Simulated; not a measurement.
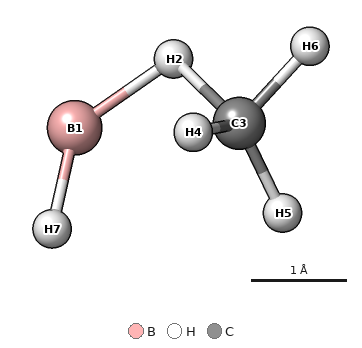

Figure 1. The structure as given in the input (ball-and-stick view, seen at a tilt; atoms are numbered from 1 in the order of the input). Bond lengths as drawn: B–H 1.21 to 1.30 Å and C–H 1.10 to 1.35 Å.

## Run report: CH5B, molecular dynamics (part 1 of 3)

System: CH5B.
Method: RKS B3LYP-D4/def2-SVP.

It belongs to a series of runs on one base structure; here: dynamics from the highest image of the converged band. Figures and captions count atoms from 1; the log counts them from 0 in places.

Output
```
Engine: dft, aarch64-unknown-linux-gnu
Functional definition: B3LYP
  parameter a0 = 0.2
  parameter ax = 0.72
  parameter ac = 0.81
  exchange = (1 - a0 - ax)*slater_x + ax*b88_x + a0*exact_x
  correlation = (1 - ac)*vwn_rpa_c + ac*lyp_c
605 factors; integrals over basis functions are off by at most 4.2e-4 eV
mean field evaluation 1: about -1784.2776 eV, gradient 4.2e1 eV
mean field evaluation 2: about -1778.5275 eV, gradient 5.8e1 eV
mean field evaluation 4: about -1788.9146 eV, gradient 2.8e0 eV
mean field evaluation 8: about -1788.9415 eV, gradient 4.7e-2 eV
mean field -1788.94147507 eV, -65.7423866208 hartree, gradient 4.1e-5 eV, S^2 0.000000; 0 other end points of the search recorded, 0 dependent functions left out
the calculation of the forces begins
reference -1788.94167852 eV, -65.7423940974 hartree; 8, 8 occupied and 45, 45 virtual orbitals, 605 factors
md step     0: t =     0.00 fs  T =   300.0 K  F+E_penalty+E_count = -1789.05026726 eV  E_kin = 0.193890 eV  conserved = -1788.85637727 eV  (23 SCF iters)
these checks for a lower state are left out or cut short: starts, cluster_reference, orbital_swaps, neighbouring_geometries, increment
605 factors; integrals over basis functions are off by at most 3.8e-4 eV
mean field evaluation 16: about -1788.9392 eV, gradient 2.2e-3 eV
mean field -1788.93412769 eV, -65.7421166096 hartree, gradient 8.9e-5 eV, S^2 0.000000; 0 other end points of the search recorded, 0 dependent functions left out
the calculation of the forces begins
reference -1788.93433111 eV, -65.7421240849 hartree; 8, 8 occupied and 45, 45 virtual orbitals, 605 factors
md step     1: t =     0.50 fs  T =   288.8 K  F+E_penalty+E_count = -1789.04296923 eV  E_kin = 0.186646 eV  conserved = -1788.85632323 eV  (24 SCF iters, 3 dispersion substeps)
[... from here on the SCF iterations and repeated set-up lines of each step are left out, up to the last step ...]
md step     2: t =     1.00 fs  T =   257.3 K  F+E_penalty+E_count = -1789.02235545 eV  E_kin = 0.166296 eV  conserved = -1788.85605922 eV  (26 SCF iters, 3 dispersion substeps)
md step     3: t =     1.50 fs  T =   212.2 K  F+E_penalty+E_count = -1788.99277862 eV  E_kin = 0.137141 eV  conserved = -1788.85563715 eV  (25 SCF iters, 3 dispersion substeps)
md step     4: t =     2.00 fs  T =   163.7 K  F+E_penalty+E_count = -1788.96099633 eV  E_kin = 0.105824 eV  conserved = -1788.85517200 eV  (25 SCF iters, 3 dispersion substeps)
md step     5: t =     2.50 fs  T =   123.1 K  F+E_penalty+E_count = -1788.93435123 eV  E_kin = 0.079538 eV  conserved = -1788.85481295 eV  (22 SCF iters, 3 dispersion substeps)
md step     6: t =     3.00 fs  T =    98.7 K  F+E_penalty+E_count = -1788.91847180 eV  E_kin = 0.063789 eV  conserved = -1788.85468263 eV  (22 SCF iters, 3 dispersion substeps)
md step     7: t =     3.50 fs  T =    93.8 K  F+E_penalty+E_count = -1788.91541023 eV  E_kin = 0.060595 eV  conserved = -1788.85481566 eV  (21 SCF iters, 3 dispersion substeps)
md step     8: t =     4.00 fs  T =   105.2 K  F+E_penalty+E_count = -1788.92311765 eV  E_kin = 0.067977 eV  conserved = -1788.85514071 eV  (22 SCF iters, 3 dispersion substeps)
md step     9: t =     4.50 fs  T =   125.3 K  F+E_penalty+E_count = -1788.93651564 eV  E_kin = 0.080995 eV  conserved = -1788.85552085 eV  (26 SCF iters, 3 dispersion substeps)
md step    10: t =     5.00 fs  T =   145.1 K  F+E_penalty+E_count = -1788.94957728 eV  E_kin = 0.093756 eV  conserved = -1788.85582125 eV  (26 SCF iters, 3 dispersion substeps)
md step    11: t =     5.50 fs  T =   157.0 K  F+E_penalty+E_count = -1788.95741884 eV  E_kin = 0.101459 eV  conserved = -1788.85595955 eV  (25 SCF iters, 3 dispersion substeps)
md step    12: t =     6.00 fs  T =   157.4 K  F+E_penalty+E_count = -1788.95762704 eV  E_kin = 0.101707 eV  conserved = -1788.85591958 eV  (23 SCF iters, 3 dispersion substeps)
md step    13: t =     6.50 fs  T =   146.7 K  F+E_penalty+E_count = -1788.95057468 eV  E_kin = 0.094836 eV  conserved = -1788.85573828 eV  (23 SCF iters, 3 dispersion substeps)
md step    14: t =     7.00 fs  T =   129.1 K  F+E_penalty+E_count = -1788.93889252 eV  E_kin = 0.083409 eV  conserved = -1788.85548311 eV  (23 SCF iters, 3 dispersion substeps)
md step    15: t =     7.50 fs  T =   110.2 K  F+E_penalty+E_count = -1788.92643440 eV  E_kin = 0.071205 eV  conserved = -1788.85522989 eV  (23 SCF iters, 3 dispersion substeps)
md step    16: t =     8.00 fs  T =    96.0 K  F+E_penalty+E_count = -1788.91709104 eV  E_kin = 0.062049 eV  conserved = -1788.85504215 eV  (22 SCF iters, 3 dispersion substeps)
md step    17: t =     8.50 fs  T =    91.0 K  F+E_penalty+E_count = -1788.91378173 eV  E_kin = 0.058826 eV  conserved = -1788.85495536 eV  (22 SCF iters, 3 dispersion substeps)
md step    18: t =     9.00 fs  T =    97.3 K  F+E_penalty+E_count = -1788.91787633 eV  E_kin = 0.062905 eV  conserved = -1788.85497112 eV  (22 SCF iters, 3 dispersion substeps)
md step    19: t =     9.50 fs  T =   114.6 K  F+E_penalty+E_count = -1788.92914212 eV  E_kin = 0.074077 eV  conserved = -1788.85506493 eV  (23 SCF iters, 3 dispersion substeps)
md step    20: t =    10.00 fs  T =   140.6 K  F+E_penalty+E_count = -1788.94610292 eV  E_kin = 0.090900 eV  conserved = -1788.85520304 eV  (23 SCF iters, 3 dispersion substeps)
md step    21: t =    10.50 fs  T =   172.1 K  F+E_penalty+E_count = -1788.96655758 eV  E_kin = 0.111199 eV  conserved = -1788.85535835 eV  (24 SCF iters, 3 dispersion substeps)
md step    22: t =    11.00 fs  T =   205.0 K  F+E_penalty+E_count = -1788.98801651 eV  E_kin = 0.132500 eV  conserved = -1788.85551667 eV  (24 SCF iters, 3 dispersion substeps)
md step    23: t =    11.50 fs  T =   235.6 K  F+E_penalty+E_count = -1789.00795445 eV  E_kin = 0.152282 eV  conserved = -1788.85567200 eV  (23 SCF iters, 3 dispersion substeps)
md step    24: t =    12.00 fs  T =   260.1 K  F+E_penalty+E_count = -1789.02394155 eV  E_kin = 0.168126 eV  conserved = -1788.85581561 eV  (23 SCF iters, 3 dispersion substeps)
md step    25: t =    12.50 fs  T =   275.2 K  F+E_penalty+E_count = -1789.03380917 eV  E_kin = 0.177883 eV  conserved = -1788.85592637 eV  (23 SCF iters, 3 dispersion substeps)
md step    26: t =    13.00 fs  T =   278.5 K  F+E_penalty+E_count = -1789.03598857 eV  E_kin = 0.180019 eV  conserved = -1788.85596920 eV  (22 SCF iters, 3 dispersion substeps)
md step    27: t =    13.50 fs  T =   269.4 K  F+E_penalty+E_count = -1789.03003595 eV  E_kin = 0.174129 eV  conserved = -1788.85590661 eV  (23 SCF iters, 3 dispersion substeps)
md step    28: t =    14.00 fs  T =   249.8 K  F+E_penalty+E_count = -1789.01716434 eV  E_kin = 0.161442 eV  conserved = -1788.85572251 eV  (24 SCF iters, 3 dispersion substeps)
md step    29: t =    14.50 fs  T =   224.3 K  F+E_penalty+E_count = -1789.00043325 eV  E_kin = 0.144987 eV  conserved = -1788.85544606 eV  (25 SCF iters, 3 dispersion substeps)
md step    30: t =    15.00 fs  T =   199.7 K  F+E_penalty+E_count = -1788.98425357 eV  E_kin = 0.129096 eV  conserved = -1788.85515737 eV  (25 SCF iters, 3 dispersion substeps)
md step    31: t =    15.50 fs  T =   182.9 K  F+E_penalty+E_count = -1788.97315125 eV  E_kin = 0.118192 eV  conserved = -1788.85495901 eV  (25 SCF iters, 3 dispersion substeps)
md step    32: t =    16.00 fs  T =   178.4 K  F+E_penalty+E_count = -1788.97022763 eV  E_kin = 0.115305 eV  conserved = -1788.85492253 eV  (25 SCF iters, 3 dispersion substeps)
md step    33: t =    16.50 fs  T =   187.3 K  F+E_penalty+E_count = -1788.97609916 eV  E_kin = 0.121054 eV  conserved = -1788.85504530 eV  (25 SCF iters, 3 dispersion substeps)
md step    34: t =    17.00 fs  T =   206.8 K  F+E_penalty+E_count = -1788.98892421 eV  E_kin = 0.133668 eV  conserved = -1788.85525618 eV  (26 SCF iters, 3 dispersion substeps)
md step    35: t =    17.50 fs  T =   232.1 K  F+E_penalty+E_count = -1789.00544947 eV  E_kin = 0.149987 eV  conserved = -1788.85546273 eV  (26 SCF iters, 3 dispersion substeps)
md step    36: t =    18.00 fs  T =   258.1 K  F+E_penalty+E_count = -1789.02239291 eV  E_kin = 0.166790 eV  conserved = -1788.85560295 eV  (26 SCF iters, 3 dispersion substeps)
md step    37: t =    18.50 fs  T =   281.2 K  F+E_penalty+E_count = -1789.03741044 eV  E_kin = 0.181746 eV  conserved = -1788.85566453 eV  (25 SCF iters, 3 dispersion substeps)
md step    38: t =    19.00 fs  T =   299.7 K  F+E_penalty+E_count = -1789.04934468 eV  E_kin = 0.193677 eV  conserved = -1788.85566763 eV  (24 SCF iters, 3 dispersion substeps)
md step    39: t =    19.50 fs  T =   313.0 K  F+E_penalty+E_count = -1789.05795729 eV  E_kin = 0.202321 eV  conserved = -1788.85563667 eV  (27 SCF iters, 3 dispersion substeps)
md step    40: t =    20.00 fs  T =   321.7 K  F+E_penalty+E_count = -1789.06352995 eV  E_kin = 0.207947 eV  conserved = -1788.85558300 eV  (26 SCF iters, 3 dispersion substeps)
md step    41: t =    20.50 fs  T =   326.7 K  F+E_penalty+E_count = -1789.06663903 eV  E_kin = 0.211134 eV  conserved = -1788.85550504 eV  (27 SCF iters, 3 dispersion substeps)
md step    42: t =    21.00 fs  T =   329.3 K  F+E_penalty+E_count = -1789.06822579 eV  E_kin = 0.212825 eV  conserved = -1788.85540118 eV  (26 SCF iters, 3 dispersion substeps)
md step    43: t =    21.50 fs  T =   331.8 K  F+E_penalty+E_count = -1789.06975010 eV  E_kin = 0.214467 eV  conserved = -1788.85528290 eV  (26 SCF iters, 3 dispersion substeps)
md step    44: t =    22.00 fs  T =   337.1 K  F+E_penalty+E_count = -1789.07305127 eV  E_kin = 0.217877 eV  conserved = -1788.85517411 eV  (27 SCF iters, 3 dispersion substeps)
md step    45: t =    22.50 fs  T =   347.8 K  F+E_penalty+E_count = -1789.07990034 eV  E_kin = 0.224799 eV  conserved = -1788.85510183 eV  (26 SCF iters, 3 dispersion substeps)
md step    46: t =    23.00 fs  T =   365.8 K  F+E_penalty+E_count = -1789.09150497 eV  E_kin = 0.236417 eV  conserved = -1788.85508755 eV  (26 SCF iters, 3 dispersion substeps)
md step    47: t =    23.50 fs  T =   391.5 K  F+E_penalty+E_count = -1789.10814509 eV  E_kin = 0.253003 eV  conserved = -1788.85514220 eV  (26 SCF iters, 3 dispersion substeps)
md step    48: t =    24.00 fs  T =   423.5 K  F+E_penalty+E_count = -1789.12899980 eV  E_kin = 0.273735 eV  conserved = -1788.85526435 eV  (26 SCF iters, 3 dispersion substeps)
md step    49: t =    24.50 fs  T =   459.1 K  F+E_penalty+E_count = -1789.15217848 eV  E_kin = 0.296738 eV  conserved = -1788.85544052 eV  (26 SCF iters, 3 dispersion substeps)
md step    50: t =    25.00 fs  T =   494.0 K  F+E_penalty+E_count = -1789.17494839 eV  E_kin = 0.319302 eV  conserved = -1788.85564621 eV  (25 SCF iters, 3 dispersion substeps)
md step    51: t =    25.50 fs  T =   523.4 K  F+E_penalty+E_count = -1789.19414164 eV  E_kin = 0.338295 eV  conserved = -1788.85584680 eV  (25 SCF iters, 3 dispersion substeps)
md step    52: t =    26.00 fs  T =   542.7 K  F+E_penalty+E_count = -1789.20672134 eV  E_kin = 0.350722 eV  conserved = -1788.85599931 eV  (25 SCF iters, 3 dispersion substeps)
md step    53: t =    26.50 fs  T =   548.4 K  F+E_penalty+E_count = -1789.21046770 eV  E_kin = 0.354410 eV  conserved = -1788.85605759 eV  (25 SCF iters, 3 dispersion substeps)
md step    54: t =    27.00 fs  T =   539.5 K  F+E_penalty+E_count = -1789.20469008 eV  E_kin = 0.348706 eV  conserved = -1788.85598414 eV  (25 SCF iters, 3 dispersion substeps)
md step    55: t =    27.50 fs  T =   518.3 K  F+E_penalty+E_count = -1789.19077474 eV  E_kin = 0.335006 eV  conserved = -1788.85576861 eV  (25 SCF iters, 3 dispersion substeps)
md step    56: t =    28.00 fs  T =   490.2 K  F+E_penalty+E_count = -1789.17229072 eV  E_kin = 0.316845 eV  conserved = -1788.85544619 eV  (25 SCF iters, 3 dispersion substeps)
md step    57: t =    28.50 fs  T =   463.1 K  F+E_penalty+E_count = -1789.15439485 eV  E_kin = 0.299293 eV  conserved = -1788.85510175 eV  (23 SCF iters, 3 dispersion substeps)
md step    58: t =    29.00 fs  T =   445.1 K  F+E_penalty+E_count = -1789.14249885 eV  E_kin = 0.287651 eV  conserved = -1788.85484738 eV  (21 SCF iters, 3 dispersion substeps)
md step    59: t =    29.50 fs  T =   442.2 K  F+E_penalty+E_count = -1789.14055906 eV  E_kin = 0.285784 eV  conserved = -1788.85477474 eV  (20 SCF iters, 3 dispersion substeps)
md step    60: t =    30.00 fs  T =   456.1 K  F+E_penalty+E_count = -1789.14970190 eV  E_kin = 0.294795 eV  conserved = -1788.85490712 eV  (21 SCF iters, 3 dispersion substeps)
md step    61: t =    30.50 fs  T =   483.8 K  F+E_penalty+E_count = -1789.16788266 eV  E_kin = 0.312698 eV  conserved = -1788.85518490 eV  (26 SCF iters, 3 dispersion substeps)
md step    62: t =    31.00 fs  T =   518.8 K  F+E_penalty+E_count = -1789.19078075 eV  E_kin = 0.335283 eV  conserved = -1788.85549762 eV  (27 SCF iters, 3 dispersion substeps)
md step    63: t =    31.50 fs  T =   553.5 K  F+E_penalty+E_count = -1789.21346235 eV  E_kin = 0.357722 eV  conserved = -1788.85574021 eV  (26 SCF iters, 3 dispersion substeps)
md step    64: t =    32.00 fs  T =   582.0 K  F+E_penalty+E_count = -1789.23198693 eV  E_kin = 0.376131 eV  conserved = -1788.85585643 eV  (26 SCF iters, 3 dispersion substeps)
md step    65: t =    32.50 fs  T =   601.1 K  F+E_penalty+E_count = -1789.24430698 eV  E_kin = 0.388459 eV  conserved = -1788.85584774 eV  (26 SCF iters, 3 dispersion substeps)
md step    66: t =    33.00 fs  T =   610.5 K  F+E_penalty+E_count = -1789.25030280 eV  E_kin = 0.394549 eV  conserved = -1788.85575399 eV  (26 SCF iters, 3 dispersion substeps)
md step    67: t =    33.50 fs  T =   612.1 K  F+E_penalty+E_count = -1789.25122047 eV  E_kin = 0.395596 eV  conserved = -1788.85562472 eV  (25 SCF iters, 3 dispersion substeps)
md step    68: t =    34.00 fs  T =   608.8 K  F+E_penalty+E_count = -1789.24893631 eV  E_kin = 0.393439 eV  conserved = -1788.85549699 eV  (26 SCF iters, 3 dispersion substeps)
md step    69: t =    34.50 fs  T =   603.4 K  F+E_penalty+E_count = -1789.24537782 eV  E_kin = 0.389989 eV  conserved = -1788.85538885 eV  (25 SCF iters, 3 dispersion substeps)
md step    70: t =    35.00 fs  T =   598.7 K  F+E_penalty+E_count = -1789.24222024 eV  E_kin = 0.386917 eV  conserved = -1788.85530348 eV  (26 SCF iters, 3 dispersion substeps)
md step    71: t =    35.50 fs  T =   596.6 K  F+E_penalty+E_count = -1789.24080690 eV  E_kin = 0.385568 eV  conserved = -1788.85523871 eV  (25 SCF iters, 3 dispersion substeps)
md step    72: t =    36.00 fs  T =   598.7 K  F+E_penalty+E_count = -1789.24216125 eV  E_kin = 0.386967 eV  conserved = -1788.85519448 eV  (25 SCF iters, 3 dispersion substeps)
md step    73: t =    36.50 fs  T =   606.2 K  F+E_penalty+E_count = -1789.24698173 eV  E_kin = 0.391807 eV  conserved = -1788.85517489 eV  (21 SCF iters, 3 dispersion substeps)
md step    74: t =    37.00 fs  T =   619.5 K  F+E_penalty+E_count = -1789.25558279 eV  E_kin = 0.400397 eV  conserved = -1788.85518572 eV  (22 SCF iters, 3 dispersion substeps)
md step    75: t =    37.50 fs  T =   638.4 K  F+E_penalty+E_count = -1789.26781069 eV  E_kin = 0.412580 eV  conserved = -1788.85523102 eV  (21 SCF iters, 3 dispersion substeps)
md step    76: t =    38.00 fs  T =   661.7 K  F+E_penalty+E_count = -1789.28297948 eV  E_kin = 0.427668 eV  conserved = -1788.85531179 eV  (21 SCF iters, 3 dispersion substeps)
md step    77: t =    38.50 fs  T =   687.6 K  F+E_penalty+E_count = -1789.29984848 eV  E_kin = 0.444421 eV  conserved = -1788.85542712 eV  (22 SCF iters, 3 dispersion substeps)
md step    78: t =    39.00 fs  T =   713.4 K  F+E_penalty+E_count = -1789.31663897 eV  E_kin = 0.461066 eV  conserved = -1788.85557312 eV  (25 SCF iters, 3 dispersion substeps)
md step    79: t =    39.50 fs  T =   735.5 K  F+E_penalty+E_count = -1789.33111376 eV  E_kin = 0.475377 eV  conserved = -1788.85573699 eV  (25 SCF iters, 3 dispersion substeps)
md step    80: t =    40.00 fs  T =   750.3 K  F+E_penalty+E_count = -1789.34080376 eV  E_kin = 0.484914 eV  conserved = -1788.85588973 eV  (25 SCF iters, 3 dispersion substeps)
md step    81: t =    40.50 fs  T =   754.3 K  F+E_penalty+E_count = -1789.34348157 eV  E_kin = 0.487497 eV  conserved = -1788.85598465 eV  (25 SCF iters, 3 dispersion substeps)
md step    82: t =    41.00 fs  T =   745.7 K  F+E_penalty+E_count = -1789.33788445 eV  E_kin = 0.481915 eV  conserved = -1788.85596970 eV  (25 SCF iters, 3 dispersion substeps)
md step    83: t =    41.50 fs  T =   725.2 K  F+E_penalty+E_count = -1789.32448703 eV  E_kin = 0.468674 eV  conserved = -1788.85581333 eV  (25 SCF iters, 3 dispersion substeps)
md step    84: t =    42.00 fs  T =   696.9 K  F+E_penalty+E_count = -1789.30593760 eV  E_kin = 0.450406 eV  conserved = -1788.85553135 eV  (25 SCF iters, 3 dispersion substeps)
md step    85: t =    42.50 fs  T =   667.8 K  F+E_penalty+E_count = -1789.28676544 eV  E_kin = 0.431568 eV  conserved = -1788.85519751 eV  (21 SCF iters, 3 dispersion substeps)
md step    86: t =    43.00 fs  T =   645.7 K  F+E_penalty+E_count = -1789.27222142 eV  E_kin = 0.417298 eV  conserved = -1788.85492390 eV  (21 SCF iters, 3 dispersion substeps)
md step    87: t =    43.50 fs  T =   637.1 K  F+E_penalty+E_count = -1789.26656627 eV  E_kin = 0.411753 eV  conserved = -1788.85481318 eV  (20 SCF iters, 3 dispersion substeps)
md step    88: t =    44.00 fs  T =   644.6 K  F+E_penalty+E_count = -1789.27152109 eV  E_kin = 0.416614 eV  conserved = -1788.85490758 eV  (21 SCF iters, 3 dispersion substeps)
md step    89: t =    44.50 fs  T =   666.0 K  F+E_penalty+E_count = -1789.28563074 eV  E_kin = 0.430464 eV  conserved = -1788.85516721 eV  (21 SCF iters, 3 dispersion substeps)
md step    90: t =    45.00 fs  T =   695.3 K  F+E_penalty+E_count = -1789.30485991 eV  E_kin = 0.449368 eV  conserved = -1788.85549199 eV  (21 SCF iters, 3 dispersion substeps)
md step    91: t =    45.50 fs  T =   724.6 K  F+E_penalty+E_count = -1789.32410332 eV  E_kin = 0.468332 eV  conserved = -1788.85577108 eV  (25 SCF iters, 3 dispersion substeps)
md step    92: t =    46.00 fs  T =   747.3 K  F+E_penalty+E_count = -1789.33888256 eV  E_kin = 0.482954 eV  conserved = -1788.85592840 eV  (25 SCF iters, 3 dispersion substeps)
md step    93: t =    46.50 fs  T =   759.1 K  F+E_penalty+E_count = -1789.34654537 eV  E_kin = 0.490603 eV  conserved = -1788.85594211 eV  (25 SCF iters, 3 dispersion substeps)
md step    94: t =    47.00 fs  T =   759.4 K  F+E_penalty+E_count = -1789.34665316 eV  E_kin = 0.490816 eV  conserved = -1788.85583708 eV  (25 SCF iters, 3 dispersion substeps)
md step    95: t =    47.50 fs  T =   750.4 K  F+E_penalty+E_count = -1789.34064614 eV  E_kin = 0.484983 eV  conserved = -1788.85566270 eV  (25 SCF iters, 3 dispersion substeps)
md step    96: t =    48.00 fs  T =   735.9 K  F+E_penalty+E_count = -1789.33110846 eV  E_kin = 0.475638 eV  conserved = -1788.85547009 eV  (23 SCF iters, 3 dispersion substeps)
md step    97: t =    48.50 fs  T =   720.5 K  F+E_penalty+E_count = -1789.32097425 eV  E_kin = 0.465675 eV  conserved = -1788.85529895 eV  (21 SCF iters, 3 dispersion substeps)
md step    98: t =    49.00 fs  T =   708.2 K  F+E_penalty+E_count = -1789.31288576 eV  E_kin = 0.457711 eV  conserved = -1788.85517520 eV  (21 SCF iters, 3 dispersion substeps)
md step    99: t =    49.50 fs  T =   701.9 K  F+E_penalty+E_count = -1789.30875877 eV  E_kin = 0.453645 eV  conserved = -1788.85511385 eV  (20 SCF iters, 3 dispersion substeps)
md step   100: t =    50.00 fs  T =   703.1 K  F+E_penalty+E_count = -1789.30953007 eV  E_kin = 0.454410 eV  conserved = -1788.85511996 eV  (20 SCF iters, 3 dispersion substeps)
md step   101: t =    50.50 fs  T =   711.6 K  F+E_penalty+E_count = -1789.31507887 eV  E_kin = 0.459893 eV  conserved = -1788.85518628 eV  (20 SCF iters, 3 dispersion substeps)
md step   102: t =    51.00 fs  T =   725.8 K  F+E_penalty+E_count = -1789.32435239 eV  E_kin = 0.469061 eV  conserved = -1788.85529180 eV  (20 SCF iters, 3 dispersion substeps)
md step   103: t =    51.50 fs  T =   743.1 K  F+E_penalty+E_count = -1789.33569973 eV  E_kin = 0.480292 eV  conserved = -1788.85540762 eV  (20 SCF iters, 3 dispersion substeps)
md step   104: t =    52.00 fs  T =   761.0 K  F+E_penalty+E_count = -1789.34731878 eV  E_kin = 0.491810 eV  conserved = -1788.85550852 eV  (20 SCF iters, 3 dispersion substeps)
md step   105: t =    52.50 fs  T =   776.8 K  F+E_penalty+E_count = -1789.35764222 eV  E_kin = 0.502059 eV  conserved = -1788.85558371 eV  (20 SCF iters, 3 dispersion substeps)
md step   106: t =    53.00 fs  T =   788.9 K  F+E_penalty+E_count = -1789.36550883 eV  E_kin = 0.509870 eV  conserved = -1788.85563897 eV  (22 SCF iters, 3 dispersion substeps)
md step   107: t =    53.50 fs  T =   795.9 K  F+E_penalty+E_count = -1789.37009001 eV  E_kin = 0.514401 eV  conserved = -1788.85568864 eV  (21 SCF iters, 3 dispersion substeps)
md step   108: t =    54.00 fs  T =   796.8 K  F+E_penalty+E_count = -1789.37069035 eV  E_kin = 0.514949 eV  conserved = -1788.85574149 eV  (21 SCF iters, 3 dispersion substeps)
```

Time and hardware: the B3LYP-D4/def2-SVP dynamics run behind this (7 atoms in its input) needed 2.7 min of wall time on one thread of Arm Neoverse V2, with a peak memory of 0.093 GiB. The command was `dft run input.yaml --threads 1 --pin off --max-ram 2048MiB --backend cpu --events-out ev --progress --plain --runs-dir out`. The host was shared, and the program was a development build.
